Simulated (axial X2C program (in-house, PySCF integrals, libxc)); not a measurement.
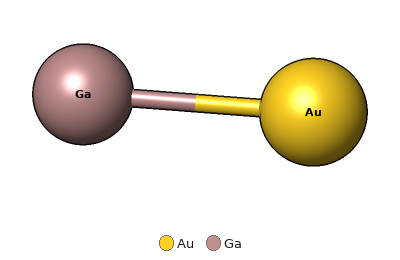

Figure 1. The molecule at the reference distance of 2.452 Å.

Run report: AuGa⁺, relativistic diatomic calculation

System: AuGa⁺, single determinant with M_S = 1/2 and |Λ| = 0.
Method: r2SCAN0, spin-free X2C-1e, Au dyall-cv3z, Ga dyall-cv3z (cores contracted) (axial X2C program (in-house, PySCF integrals, libxc)).

The input:
```
{"zs": [79, 31], "q": 1, "bas": ["dyall-cv3z", "dyall-cv3z"], "levels": ["PBE0", "HF", "r2SCAN0"], "cc": true, "r0": 2.48, "thr": -1.0, "nmax": 90, "npts": 10, "nst": 2, "ntry": 6}
```

The line is the task of a batch: nuclear charges, charge, bases, the levels to run, a first guess of the distance and further settings. This report covers r2SCAN0 without spin-orbit coupling. The log is that of the reference distance 2.452 Å.

Launched within a batch (the task file carries these settings):
```bash
python <driver script> task.json out
```

Log:
```
spin-free X2C-1e  r2SCAN0
basis functions 286  fitting functions 1477  grid points 5801
iter        total energy     max residual
   1     -20958.238762899     2.82e-01
   2     -20958.243570492     4.87e-03
   3     -20958.243150467     6.85e-03
   4     -20958.243944448     9.58e-04
   5     -20958.243954279     4.69e-04
   6     -20958.243959883     1.41e-04
   7     -20958.243962054     7.21e-05
   8     -20958.243962717     2.96e-05
   9     -20958.243962848     1.12e-05
  10     -20958.243962864     5.38e-06
  11     -20958.243962868     2.26e-06
  12     -20958.243962869     6.34e-07
converged
one-electron -29806.97559782  Coulomb 8765.78384611  exact exchange -109.59335562  xc functional -335.98862289  nuclear repulsion 528.52976735
```

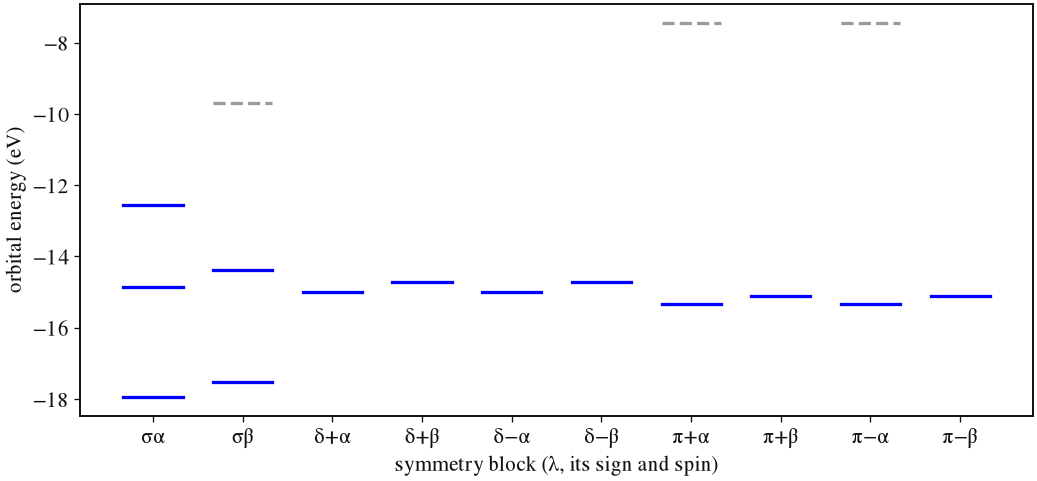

Figure 2. Orbital energies near the frontier at 2.45 Å, filled (solid) and empty (dashed); a label such as π−α means λ = −1 and α spin. The highest filled orbital (σα; 45 % Au s, 41 % Ga p) lies at −12.55 eV, the lowest empty one (σβ; 48 % Au s, 36 % Ga p) at −9.69 eV.

What the run reported:

- outcome: not converged in a step after the SCF shown
- largest ⟨S²⟩ along the curve: 0.77
- hardware: 1 thread of AMD EPYC (Zen 3), 200 GiB of memory available, shared host
- wall time: 14 s
- peak memory: 0.87 GiB

What went wrong:

The SCF whose log is shown converged, but a later step did not. The run therefore gave no full result.
